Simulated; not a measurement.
# C5H4O: single point from an input written key by key

Aim: a single point from an input written key by key, for C5H4O, run from a script. SMILES: C=C=C=CC=O.

All numbers are computed with the Python package of the program. Level of theory: wB97X-V/def2-SVP.

## (1) The system

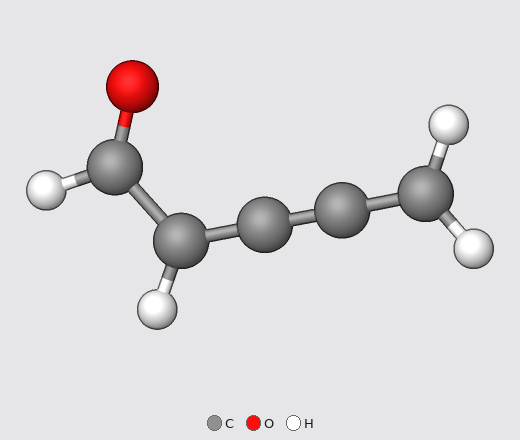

The starting structure, viewed from a chosen angle; carbon grey, oxygen red, hydrogen white.

No structure file is read: the coordinates are typed or built in the script.

## (2) The code

The input, c5h4o_deck.py:

```python
"""C5H4O through the session interface."""

import logging
import sys

import dft as az

logging.basicConfig(stream=sys.stdout, format="%(levelname)s:%(name)s:%(message)s")
log = logging.getLogger("dft_job")
log.setLevel(logging.INFO)


def main() -> None:
    deck = {
        "crystal": {
            "periodic": [False, False, False],
            "atoms": [
                {"symbol": "C", "position_ang": [2.5156, 0.3845, -0.0118]},
                {"symbol": "C", "position_ang": [1.278, -0.0054, -0.0215]},
                {"symbol": "C", "position_ang": [0.1301, -0.3571, -0.0296]},
                {"symbol": "C", "position_ang": [-1.1096, -0.7431, -0.039]},
                {"symbol": "C", "position_ang": [-2.2241, 0.2193, 0.0535]},
                {"symbol": "O", "position_ang": [-2.0808, 1.4311, 0.1444]},
                {"symbol": "H", "position_ang": [2.7583, 1.4382, 0.0654]},
                {"symbol": "H", "position_ang": [3.3241, -0.3334, -0.0804]},
                {"symbol": "H", "position_ang": [-1.3665, -1.7909, -0.1154]},
                {"symbol": "H", "position_ang": [-3.2249, -0.2431, 0.0344]},
            ],
        },
        "basis": {"gaussian": {"orbitals": "def2-SVP"}},
        "hamiltonian": {"xc": {"name": "wB97X-V"}},
    }
    session = az.Session.from_dict(deck)
    rep = session.plan(threads=1).execute().report

    log.info(f"E = {rep['free_energy_ev']:.6f} eV = {rep['free_energy_ev'] / 27.211386246:.7f} Ha")
    print("converged:", rep["converged"], " doubts:", rep["published_state_doubts"] or "none")
    symbols = ["C", "C", "C", "C", "C", "O", "H", "H", "H", "H"]
    field = rep["mean_field"]
    print("<S^2> =", round(abs(field["state"]["spin_squared"]), 4), " all-electron relativity setting:", field["relativity"])
    print("passes:", field["passes"])
    if "symmetry" in field:
        print("occupied orbitals by irrep:", field["symmetry"]["occupied"])


if __name__ == "__main__":
    main()
```

## (3) Launch

Started as:

```console
python c5h4o_deck.py
```

Standard output:

```text
INFO:dft_job:E = -7285.784851 eV = -267.7476548 Ha
converged: True  doubts: none
<S^2> = 0.0  all-electron relativity setting: none
passes: {'evaluations': 17, 'products': 16}
occupied orbitals by irrep: [{'A': 21}, {'A': 21}]
```

Wall time 10 s (1 thread of Arm Neoverse V2, shared host); peak memory 0.27 GiB.

Lines on the test bed's own set-up are left out of the output.

## (4) Size and end state of the run

The report of the run holds:

```csv
item,value
SCF cycles in all,19
orbitals,104
total energy (eV),-7285.78485
```

## (5) Summary of results

| quantity | value |
| --- | --- |
| total energy | -7285.7849 eV |

What this shows: The run converged in 19 cycles with 104 orbitals. The geometry is a force-field or estimated start, not a minimum of this method, and the basis set is short of its limit.
